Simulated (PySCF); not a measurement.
## Run report: CH3NSi, geometry relaxation

System: CH3NSi.
Method: RKS PBE0-D4/def2-TZVP, density fitting (PySCF 2.14.0).

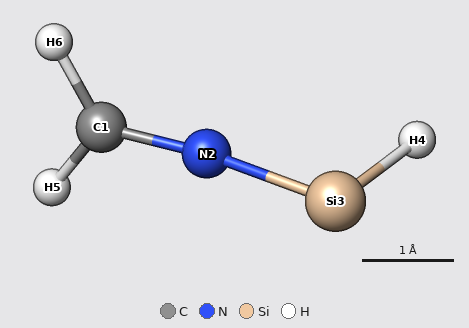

*The starting structure (ball-and-stick view, seen at a tilt; atoms are numbered from 1 in the order of the input).*

Input
```python
import json, numpy as np
from pyscf import gto, scf, dft, mp, cc
EV, BOHR = 27.211386245988, 0.529177210903
mol = gto.M(atom="""
C 0.698311 0.572764 0.314911
N -0.303604 -0.099473 -0.067845
Si -1.763631 -0.762381 -0.597219
H -1.180568 -2.195009 -0.630139
H 1.423650 1.005870 -0.410547
H 0.912780 0.745553 1.393722
""", basis="def2-tzvp", charge=0, spin=0, max_memory=4335, verbose=0)
def mean_field(mol, dm=None):
    mf = dft.RKS(mol, xc="pbe0").density_fit()
    mf.conv_tol = 1e-9; mf.grids.level = 4
    mf.kernel(dm0=dm)
    if not mf.converged: mf = mf.newton().run(mf.mo_coeff, mf.mo_occ)
    assert mf.converged
    return mf
def d4(mol):
    from pyscf.dispersion.dftd4 import DFTD4Dispersion
    real = gto.M(atom=[(mol.atom_pure_symbol(i), mol.atom_coord(i)) for i in range(6)], unit='B', charge=mol.charge, spin=None, basis='def2-svp', verbose=0)
    r = DFTD4Dispersion(real, xc="pbe0", atm=True).get_dispersion(grad=True); return r["energy"], r["gradient"]
def energy_and_gradient(mol, dm=None):
    mf = mean_field(mol, dm); e, g = d4(mol)
    return mf, (mf.e_tot + e) * EV, (mf.nuc_grad_method().kernel()[:6] + g) * EV / BOHR
out = {}
# rational-function steps on a BFGS-updated Hessian; the first Hessian (eV/A^2) comes from GFN2-xTB
H = np.load("h0.npy"); x = mol.atom_coords(unit="A").ravel(); dm = old = None; trust = 0.2; steps = []
for it in range(90):
    mol.set_geom_(x.reshape(-1, 3), unit="A"); mf, e, g = energy_and_gradient(mol, dm); g = g.ravel(); dm = mf.make_rdm1()
    print(f"relax step {it + 1}: E = {e:.6f} eV, largest force component {abs(g).max():.4f} eV/A", flush=True); steps.append([e, x.reshape(-1, 3).tolist(), (-g).reshape(-1, 3).tolist()])
    if abs(g).max() < 0.008: out['converged'] = True; break
    if old is not None:
        s, z = x - old[0], g - old[1]
        if s @ z > 1e-8: H = H + np.outer(z, z) / (s @ z) - np.outer(H @ s, H @ s) / (s @ H @ s)
        trust = max(0.03, trust / 2) if e > old[2] + 1e-4 else min(0.35, trust * 1.3)
    w, V = np.linalg.eigh(H); w = np.maximum(abs(w), 0.08); f = V.T @ g; M = np.diag(np.append(w, 0.0)); M[-1, :-1] = M[:-1, -1] = f
    dx = V @ (-f / (w - np.linalg.eigvalsh(M)[0])); big = np.linalg.norm(dx.reshape(-1, 3), axis=1).max(); dx *= min(1, trust / big)
    old = (x, g, e); x = x + dx
out.update(energy=e, forces=steps[-1][2], positions=steps[-1][1], steps=steps)
out['s2'] = mf.spin_square()[0]; out['nelec'] = mol.nelec
print(f"Total energy {out['energy']:.6f} eV, <S^2> {out['s2']:.4f}")
json.dump(out, open("out.json", "w"), default=float)
```

Command:
```bash
OMP_NUM_THREADS=2 python run.py
```

The program's output
```
relax step 1: E = -10446.705654 eV, largest force component 0.7032 eV/A
relax step 2: E = -10446.740531 eV, largest force component 0.1805 eV/A
relax step 3: E = -10446.741647 eV, largest force component 0.0734 eV/A
relax step 4: E = -10446.741855 eV, largest force component 0.0090 eV/A
relax step 5: E = -10446.741858 eV, largest force component 0.0015 eV/A
```

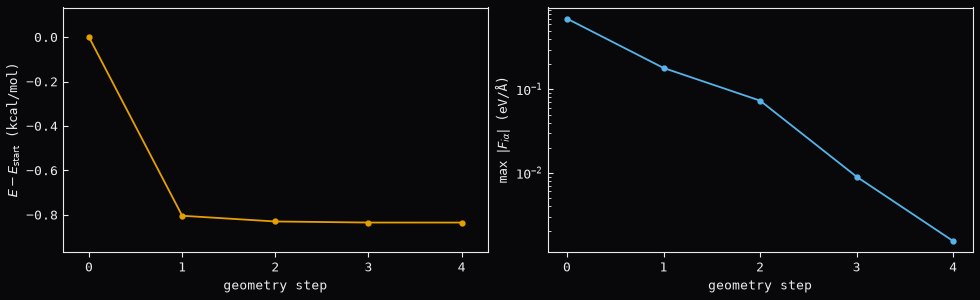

*Progress of the relaxation, step by step (the first geometry is step 0 here and step 1 in the log).*

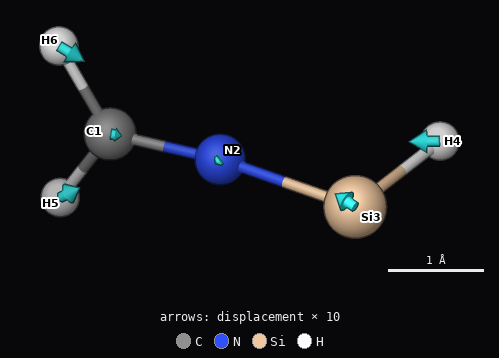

*The starting structure with the displacements as teal arrows, magnified 10 times (ball-and-stick view, seen at a tilt). The two geometries are laid on each other by the best rigid fit.*

The energy falls by 0.83 kcal/mol in 4 geometry steps. The largest force component goes from 0.7 to 0.0015 eV/Å. The atom that moves furthest after the best rigid fit is H4 (0.034 Å). Largest moves by element: H 0.034 Å, Si 0.029 Å, C 0.013 Å, N 0.008 Å. Among the contacts that change: N2–Si3 1.689 → 1.665 Å, Si3–H4 1.547 → 1.527 Å, C1–H5 1.114 → 1.094 Å, C1–N2 1.266 → 1.248 Å. (Atoms are counted from 1 in the order of the input.)

```
Total energy -10446.741858 eV, <S^2> 0.0000
```

Trajectory as extended XYZ (Å, eV, eV/Å), 5 frames, from step=1 to step=5
```
6
Properties=species:S:1:pos:R:3:forces:R:3 step=1 energy=-10446.70565
C     0.6983    0.5728    0.3149   -0.5120  -0.3924  -0.2194
N    -0.3036   -0.0995   -0.0678    0.5081   0.4850   0.2084
Si   -1.7636   -0.7624   -0.5972    0.7032   0.0065   0.2224
H    -1.1806   -2.1950   -0.6301   -0.1016   0.2675   0.0018
H     1.4237    1.0059   -0.4105   -0.4274  -0.2545   0.3766
H     0.9128    0.7456    1.3937   -0.1700  -0.1122  -0.5897
6
Properties=species:S:1:pos:R:3:forces:R:3 step=2 energy=-10446.74053
C     0.6932    0.5644    0.3107   -0.0670  -0.0510  -0.0312
N    -0.2951   -0.0962   -0.0709   -0.0528  -0.0407  -0.0112
Si   -1.7359   -0.7598   -0.5820   -0.0416   0.1805   0.0137
H    -1.1708   -2.1654   -0.6240    0.0791  -0.1453   0.0017
H     1.4032    0.9900   -0.4004    0.0680   0.0427  -0.0587
H     0.8940    0.7330    1.3704    0.0145   0.0137   0.0859
6
Properties=species:S:1:pos:R:3:forces:R:3 step=3 energy=-10446.74165
C     0.6922    0.5614    0.3111    0.0439   0.0313   0.0194
N    -0.2994   -0.0929   -0.0699   -0.0475  -0.0226  -0.0203
Si   -1.7406   -0.7506   -0.5821    0.0230  -0.0734  -0.0041
H    -1.1611   -2.1675   -0.6268   -0.0307   0.0614   0.0009
H     1.4047    0.9889   -0.4005    0.0072   0.0026  -0.0066
H     0.8963    0.7259    1.3732    0.0045   0.0006   0.0109
6
Properties=species:S:1:pos:R:3:forces:R:3 step=4 energy=-10446.74186
C     0.6933    0.5614    0.3115   -0.0004   0.0017  -0.0006
N    -0.2986   -0.0933   -0.0711    0.0090   0.0047   0.0039
Si   -1.7392   -0.7526   -0.5838   -0.0020  -0.0002  -0.0005
H    -1.1639   -2.1662   -0.6248    0.0009   0.0002   0.0001
H     1.4079    0.9876   -0.3997   -0.0055  -0.0043   0.0060
H     0.8955    0.7273    1.3744   -0.0017  -0.0022  -0.0088
6
Properties=species:S:1:pos:R:3:forces:R:3 step=5 energy=-10446.74186
C     0.6938    0.5614    0.3117   -0.0009  -0.0011  -0.0001
N    -0.2981   -0.0934   -0.0705   -0.0006   0.0002  -0.0005
Si   -1.7387   -0.7530   -0.5832    0.0001   0.0003   0.0002
H    -1.1628   -2.1662   -0.6244    0.0003  -0.0004   0.0000
H     1.4080    0.9872   -0.3996    0.0010   0.0006  -0.0010
H     0.8962    0.7270    1.3742    0.0004   0.0003   0.0015
```

Summary

| quantity | value |
| --- | --- |
| outcome | converged |
| total energy | −10446.7419 eV |
| largest force (length of the vector) at the end | 0.002 eV/Å |
| hardware | 2 threads of Arm Neoverse V1, 23 GiB of memory available, shared host |
| wall time | 35 s (CPU time 66 s) |
| peak memory | 1.1 GiB |
